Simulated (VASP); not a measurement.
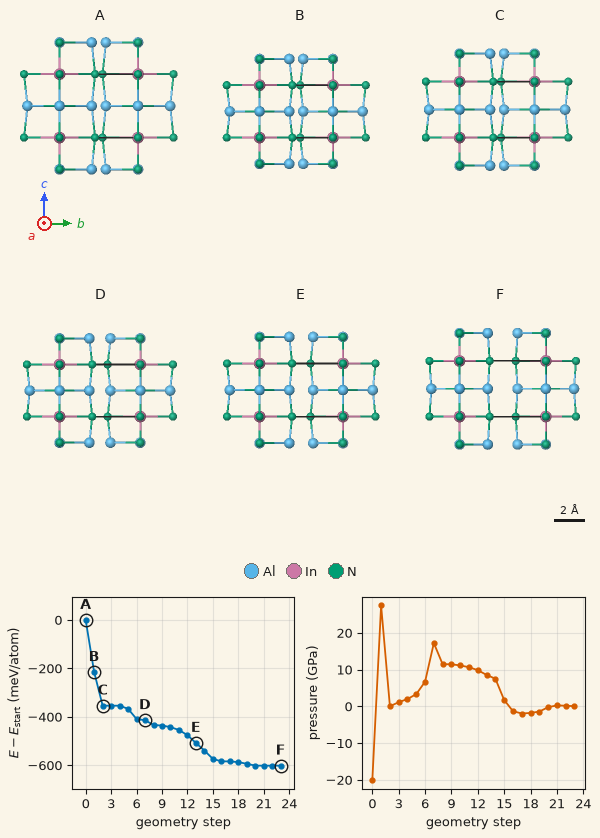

Frames of a relaxation of solid Al3InN4 (a generated structure, set up in P-62m), marked on the history of the run. A ball-and-stick model of the cell of the calculation, seen along the a axis.

The run lets cell and atoms move.

All numbers below come from Kohn-Sham DFT of a periodic cell, PBE, VASP PAW PBE potentials, recommended in VASP 6.6.1.

Input file:
```
PREC = Normal
ENCUT = 520
EDIFF = 1E-4
ISMEAR = 0
SIGMA = 0.15
LREAL = F
LASPH = T
NELM = 60
ALGO = Fast
ISIF = 3
LWAVE = F
LCHARG = F
GGA = PE
IBRION = 2
NSW = 24
EDIFFG = -0.08
```

Run as
```bash
cat potpaw_PBE.64/Al/POTCAR potpaw_PBE.64/In_d/POTCAR potpaw_PBE.64/N/POTCAR > POTCAR
mpirun -np 1 vasp_std > vasp.out
```

> Describe the path.

The relaxation stopped without meeting its thresholds, so the last structure isn't shown to be converged. The energy falls by 601 meV per atom in 23 geometry steps. Largest force component: 0.71 eV/Å at the start, 0.17 eV/Å at the end. The pressure goes from −20.06 to 0.08 GPa. The largest moves relative to the cell, 0.69 Å, are those of N atoms. By element the largest moves are N 0.69 Å, Al 0.55 Å. In stays in place. The volume changes by +6.1 %, with a = b 6.047 → 6.648 Å (+9.9 %), c 4.234 → 3.716 Å (−12.2 %). Near-neighbour distances that change, for instance: In–N 2.737 → 2.321 Å, Al–N 2.475 → 2.174 Å, Al–N 2.133 → 1.864 Å, In–N 2.117 → 1.858 Å. Bond angles that change, for instance: N–Al–N 165.9° → 170.9°, Al–N–Al 165.9° → 170.9°. The space group stays P-62m (No. 189). It ran on 1 thread of Intel(R) Xeon(R) Platinum 8559C (Emerald Rapids) (shared host). From step 0 to 1: N atoms move most (0.03 Å), volume −27.8 %, energy −215 meV per atom. From step 1 to 2: volume +11.8 %, energy −138 meV per atom. From step 2 to 7: N atoms move most (0.28 Å), volume +7.7 %, energy −60.2 meV per atom. From step 7 to 13: N atoms move most (0.09 Å), volume +8.8 %, energy −93.9 meV per atom. From step 13 to 23: N atoms move most (0.27 Å), volume +12.1 %, energy −93.7 meV per atom.

| step | E − E(0), meV/atom | largest force component, eV/Å | pressure, GPa | volume, Å³/atom |
| --- | --- | --- | --- | --- |
| 0 | 0.00 | 0.7076 | -20.06 | 16.762 |
| 1 | -215.09 | 0.6302 | 27.48 | 12.108 |
| 2 | -353.41 | 0.5795 | 0.07 | 13.532 |
| 3 | -353.73 | 0.5625 | 1.17 | 13.464 |
| 4 | -353.54 | 0.5429 | 2.03 | 13.402 |
| 5 | -366.66 | 0.5763 | 3.37 | 13.525 |
| 6 | -408.61 | 0.6794 | 6.73 | 13.888 |
| 7 | -413.63 | 0.3478 | 17.24 | 14.580 |
| 8 | -433.40 | 0.4618 | 11.50 | 14.250 |
| 9 | -435.59 | 0.4596 | 11.49 | 14.284 |
| 10 | -441.99 | 0.4582 | 11.16 | 14.387 |
| 11 | -454.05 | 0.4519 | 10.69 | 14.593 |
| 12 | -475.32 | 0.4320 | 9.88 | 15.010 |
| 13 | -507.57 | 0.3601 | 8.59 | 15.862 |
| 14 | -539.09 | 0.1533 | 7.56 | 17.634 |
| 15 | -573.31 | 0.3678 | 1.78 | 18.102 |
| 16 | -583.36 | 0.5246 | -1.27 | 18.477 |
| 17 | -583.76 | 0.5587 | -1.91 | 18.567 |
| 18 | -586.53 | 0.5220 | -1.75 | 18.495 |
| 19 | -593.60 | 0.4075 | -1.38 | 18.280 |
| 20 | -601.05 | 0.1779 | -0.19 | 17.851 |
| 21 | -601.28 | 0.1643 | 0.30 | 17.734 |
| 22 | -601.31 | 0.1668 | 0.21 | 17.764 |
| 23 | -601.30 | 0.1697 | 0.08 | 17.780 |

Cost: the PBE cell relaxation behind this (8 atoms in its input) lasted 2.2 min of wall time on one MPI rank of Intel Xeon Platinum 8559C (Emerald Rapids). The machine was shared with other jobs, which can slow a run.
